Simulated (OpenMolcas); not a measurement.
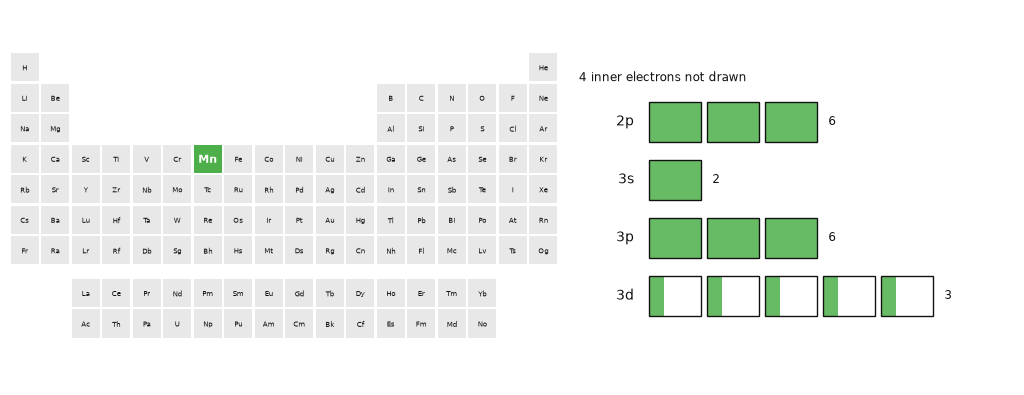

Left, the place of manganese in the periodic table; right, the outer shells of the leading configuration of the lowest level: a box for each of the 2l + 1 orbitals, shaded by the share of the shell that is filled, with the electron count at the right.

**Multiconfigurational calculation for Mn⁴⁺ complex (part 1 of 2)**

Mn⁴⁺ with 6 ligands (F; tetragonal octahedron, 1.84 Å), neutralised by 6 outer point charges of +0.33 e, whose field is part of the energies. Computed at this level: state-averaged CASSCF, active space 3 electrons in the shell 3d, basis ANO-RCC-VTZP on the metal and ANO-RCC-VDZP on the ligands, DKH2 scalar Hamiltonian, spin-orbit coupling by RASSI with atomic mean-field integrals (OpenMolcas).

### Input file
```
&GATEWAY
Coord
7

Mn 0.0 0.0 0.0
F 1.840000 0.000000 0.000000
F 0.000000 1.840000 0.000000
F -1.840000 0.000000 0.000000
F 0.000000 -1.840000 0.000000
F 0.000000 0.000000 1.797680
F 0.000000 0.000000 -1.797680
Basis=Mn.ANO-RCC-VTZP,F.ANO-RCC-VDZP
Group=XYZ
NoMove
AngMom=0.0 0.0 0.0
AMFI
RICD
XField
3 Angstrom 0
5.040000 0.000000 0.000000 0.333333
0.000000 5.040000 0.000000 0.333333
0.000000 0.000000 4.997680 0.333333
&SEWARD
&RASSCF
FileOrb=start.orb
Symmetry=1
Spin=4
nActEl=3 0 0
Inactive=18 21
Ras2=5 0
CIRoot=10 10 1
SDav=10
CIMx=300
Iter=150 100
PrWF=0.3
OrbListing=Nothing
MaxOrb=0
LevShft=1.0
>>> COPY $Project.JobIph JOB001
&RASSCF
FileOrb=start.orb
Symmetry=1
Spin=2
nActEl=3 0 0
Inactive=18 21
Ras2=5 0
CIRoot=40 40 1
SDav=40
CIMx=300
Iter=150 100
PrWF=0.3
OrbListing=Nothing
MaxOrb=0
LevShft=1.0
>>> COPY $Project.JobIph JOB002
&RASSI
NrOfJobIphs=2 10 40
1 2 3 4 5 6 7 8 9 10
1 2 3 4 5 6 7 8 9 10 11 12 13 14 15 16 17 18 19 20 21 22 23 24 25 26 27
28 29 30 31 32 33 34 35 36 37 38 39 40
IphNames
JOB001
JOB002
EJob
SpinOrbit
DIPRint=1.0
SOCoupling=1000.0
Subsets=2
Property=9
'ANGMOM' 1 'ANGMOM' 2 'ANGMOM' 3 'MLTPL  1' 1 'MLTPL  1' 2 'MLTPL  1' 3
'AMFI' 1 'AMFI' 2 'AMFI' 3
SOProperty=3
'ANGMOM' 1 'ANGMOM' 2 'ANGMOM' 3
```

The file start.orb holds starting orbitals from an earlier step. A driver script formed the levels outside the program, from RASSI's spin-orbit matrix and the active-space energies, averaged over the components of each term or state.

Hardware: 1 thread of AMD EPYC (Zen 5), 16 GiB of memory available, shared host.

Command:
```bash
OMP_NUM_THREADS=1 MOLCAS_MEM=2457 MOLCAS_PROJECT=a pymolcas a.inp > a.log  # once for each step of the input, in one work folder
```

### Output (extracts)
```
--- SEWARD ---
Basis set label: MN.ANO-RCC...6S5P3D2F1G.

      Electronic valence basis set:
      ------------------
      Associated Effective Charge  25.000000 au
      Associated Actual Charge     25.000000 au
      Nuclear Model: Point charge

      Shell  nPrim  nBasis  Cartesian Spherical Contaminant
         s      21       6        X
         p      15       5        X
         d      10       3                 X
         f       6       2                 X
         g       4       1                 X
                  Relativistic Douglas-Kroll-Hess integrals:
                    - DKH order of Hamiltonian: 2
                    - DKH order of Properties : 0
                  Atomic mean-field integrals
--- RASSCF ---
Wave function specifications:
      -----------------------------

      Number of closed shell electrons          78
      Number of electrons in active shells       3
      Max number of holes in RAS1 space          0
      Max nr of electrons in RAS3 space          0
      Number of inactive orbitals               39
      Number of active orbitals                  5
      Number of secondary orbitals              99
      Spin quantum number                      1.5
      State symmetry                             1
Orbital specifications:
      -----------------------

      Symmetry species                           1   2
                                                ag  au
      Frozen orbitals                            0   0
      Inactive orbitals                         18  21
      Active orbitals                            5   0
      RAS1 orbitals                              0   0
      RAS2 orbitals                              5   0
      RAS3 orbitals                              0   0
      Secondary orbitals                        49  50
      Deleted orbitals                           0   0
      Number of basis functions                 72  71
      Number of CSFs                            10
      Number of root(s) required                10
      Iter CI   SX   CI       RASSCF       Energy    max ROT     max BLB   max BLB  Level Ln srch  Step   QN
          iter iter root      energy       change     param      element    value   shift minimum  type update
 Nr of preliminary CI iterations:   1
      Total energies have been shifted. Add                -1000.00 au
        1   1   12    0  -753.61873119    0.00E+00  -1.11E-01*   6  34 2 -5.13E-01*  1.47   0.00    SX    NO
        2   1   13    0  -754.75366269   -1.13E+00* -1.04E-01*  18  21 1  1.95E-01*  1.01   0.00    SX    NO
        3   1   13    0  -755.01114947   -2.57E-01* -6.50E-02   18  21 1  1.09E-01*  0.75   0.00    SX    NO
        4   1   13    0  -755.06934814   -5.82E-02*  3.06E-02   18  21 1  5.00E-02*  0.65   0.00    SX    NO
        5   1   13    0  -755.08335993   -1.40E-02*  2.49E-02   18  21 1  2.61E-02*  0.63   1.92    LS   YES
        6   1   12    0  -755.08753221   -4.17E-03*  6.24E-03    5  43 2  8.61E-03*  0.61   1.13    QN   YES
        7   1   11    0  -755.08832281   -7.91E-04*  2.93E-03    4  32 2 -3.89E-03*  0.61   1.48    LS   YES
        8   1   11    0  -755.08841496   -9.21E-05* -1.17E-03    6  34 2 -3.00E-03*  0.61   1.02    QN   YES
        9   1   10    0  -755.08848602   -7.11E-05* -1.36E-03    4  42 2 -1.64E-03*  0.61   1.32    QN   YES
       10   1    9    0  -755.08850469   -1.87E-05*  6.60E-04    2  33 2  7.40E-04*  0.61   1.10    QN   YES
       11   1    9    0  -755.08850834   -3.65E-06*  3.27E-04    6  30 1 -2.24E-04*  0.61   1.47    QN   YES
       12   1    8    0  -755.08850943   -1.09E-06*  7.25E-05    6  24 1  1.13E-04*  0.61   1.19    QN   YES
       13   1    8    0  -755.08850954   -1.09E-07* -2.55E-05   21  24 2  4.74E-05   0.61   1.36    QN   YES
       14   1    7    0  -755.08850956   -1.97E-08* -8.28E-06   15  23 2  1.46E-05   0.61   1.21    QN   YES
       15   1    6    0  -755.08850956   -1.98E-09   2.81E-06   18  30 1  5.91E-06   0.61   1.31    QN   YES
      Convergence after 15 iterations
       16   1    6    0  -755.08850956   -2.91E-10   2.81E-06   18  30 1  2.82E-06   0.61   1.31    QN   YES
      Natural orbitals and occupation numbers for root  1
      sym 1:   1.000000   1.000000   0.000000   1.000000   0.000000
      Natural orbitals and occupation numbers for root  2
      sym 1:  -0.000000   1.000000   0.000000   1.000000   1.000000
      Natural orbitals and occupation numbers for root  3
      sym 1:   1.000000   0.999344   0.999344   0.000656   0.000656
::    RASSCF root number  1 Total energy:  -1755.22058663
::    RASSCF root number  2 Total energy:  -1755.13279931
::    RASSCF root number  3 Total energy:  -1755.12835815
::    RASSCF root number  4 Total energy:  -1755.12835815
::    RASSCF root number  5 Total energy:  -1755.08686697
::    RASSCF root number  6 Total energy:  -1755.08686697
::    RASSCF root number  7 Total energy:  -1755.07947212
::    RASSCF root number  8 Total energy:  -1755.00734902
::    RASSCF root number  9 Total energy:  -1755.00721914
::    RASSCF root number 10 Total energy:  -1755.00721914
--- RASSCF ---
Wave function specifications:
      -----------------------------

      Number of closed shell electrons          78
      Number of electrons in active shells       3
      Max number of holes in RAS1 space          0
      Max nr of electrons in RAS3 space          0
      Number of inactive orbitals               39
      Number of active orbitals                  5
      Number of secondary orbitals              99
      Spin quantum number                      0.5
      State symmetry                             1
Orbital specifications:
      -----------------------

      Symmetry species                           1   2
                                                ag  au
      Frozen orbitals                            0   0
      Inactive orbitals                         18  21
      Active orbitals                            5   0
      RAS1 orbitals                              0   0
      RAS2 orbitals                              5   0
      RAS3 orbitals                              0   0
      Secondary orbitals                        49  50
      Deleted orbitals                           0   0
      Number of basis functions                 72  71
      Number of CSFs                            40
      Number of root(s) required                40
      Iter CI   SX   CI       RASSCF       Energy    max ROT     max BLB   max BLB  Level Ln srch  Step   QN
          iter iter root      energy       change     param      element    value   shift minimum  type update
 Nr of preliminary CI iterations:   1
      Total energies have been shifted. Add                -1000.00 au
        1   1   11    0  -754.97896020    0.00E+00  -1.13E-02   20  26 1 -1.38E-02*  0.64   0.00    SX    NO
        2   1   11    0  -754.98041889   -1.46E-03*  3.90E-03   13  20 1 -5.68E-03*  0.65   0.00    SX    NO
        3   1   11    0  -754.98073475   -3.16E-04*  2.10E-03   13  20 1 -2.58E-03*  0.64   0.00    SX    NO
        4   1   10    0  -754.98081752   -8.28E-05*  1.10E-03   13  20 1 -1.70E-03*  0.64   0.00    SX    NO
        5   1   10    0  -754.98084121   -2.37E-05*  1.18E-03   13  20 1 -7.93E-04*  0.64   2.08    LS   YES
        6   1    9    0  -754.98084995   -8.75E-06* -2.82E-04    9  33 2  1.25E-03*  0.64   1.01    QN   YES
        7   1    9    0  -754.98085130   -1.34E-06* -1.53E-04    7  34 2 -4.33E-04*  0.64   0.74    QN   YES
        8   1    7    0  -754.98085165   -3.55E-07* -5.44E-05   12  24 1 -1.12E-04*  0.64   1.23    QN   YES
        9   1    7    0  -754.98085170   -5.19E-08* -3.38E-05   12  24 1 -4.82E-05   0.64   1.44    QN   YES
       10   1    6    0  -754.98085172   -1.29E-08* -1.39E-05   10  21 1 -1.45E-05   0.64   1.27    QN   YES
       11   1    5    0  -754.98085172   -2.35E-09  -7.88E-06   12  24 1  7.73E-06   0.64   1.49    QN   YES
      Convergence after 11 iterations
       12   1    5    0  -754.98085172   -6.60E-10  -7.88E-06   12  24 1  5.84E-06   0.64   1.49    QN   YES
      Natural orbitals and occupation numbers for root  1
      sym 1:   1.011236   0.973111   0.035353   0.973111   0.007189
      Natural orbitals and occupation numbers for root  2
      sym 1:   0.965215   0.997534   0.008690   0.997534   0.031027
      Natural orbitals and occupation numbers for root  3
      sym 1:   0.970791   0.995033   0.026128   0.995033   0.013016
::    RASSCF root number  1 Total energy:  -1755.12321154
::    RASSCF root number  2 Total energy:  -1755.12297454
::    RASSCF root number  3 Total energy:  -1755.11828906
::    RASSCF root number  4 Total energy:  -1755.11803069
::    RASSCF root number  5 Total energy:  -1755.11803069
::    RASSCF root number  6 Total energy:  -1755.07871090
::    RASSCF root number  7 Total energy:  -1755.07871090
::    RASSCF root number  8 Total energy:  -1755.07849513
::    RASSCF root number  9 Total energy:  -1755.05109168
::    RASSCF root number 10 Total energy:  -1755.04338908
::    RASSCF root number 11 Total energy:  -1755.04133389
::    RASSCF root number 12 Total energy:  -1755.04133389
::    RASSCF root number 13 Total energy:  -1755.03533700
::    RASSCF root number 14 Total energy:  -1755.03187337
::    RASSCF root number 15 Total energy:  -1755.03187337
::    RASSCF root number 16 Total energy:  -1755.02211643
::    RASSCF root number 17 Total energy:  -1755.02148690
::    RASSCF root number 18 Total energy:  -1755.00826391
::    RASSCF root number 19 Total energy:  -1755.00826391
::    RASSCF root number 20 Total energy:  -1755.00178216
::    RASSCF root number 21 Total energy:  -1754.97016356
::    RASSCF root number 22 Total energy:  -1754.97016356
::    RASSCF root number 23 Total energy:  -1754.96149198
::    RASSCF root number 24 Total energy:  -1754.95398865
::    RASSCF root number 25 Total energy:  -1754.95088036
::    RASSCF root number 26 Total energy:  -1754.94818144
::    RASSCF root number 27 Total energy:  -1754.94818144
::    RASSCF root number 28 Total energy:  -1754.93877004
::    RASSCF root number 29 Total energy:  -1754.93877004
::    RASSCF root number 30 Total energy:  -1754.93216455
```

(Continued in part 2.) Outcome of the run: converged.

The OpenMolcas run behind this (7 atoms in its input) needed 16 s on one thread of AMD EPYC 9R45 (Zen 5). The machine was shared with other jobs, which can slow a run.
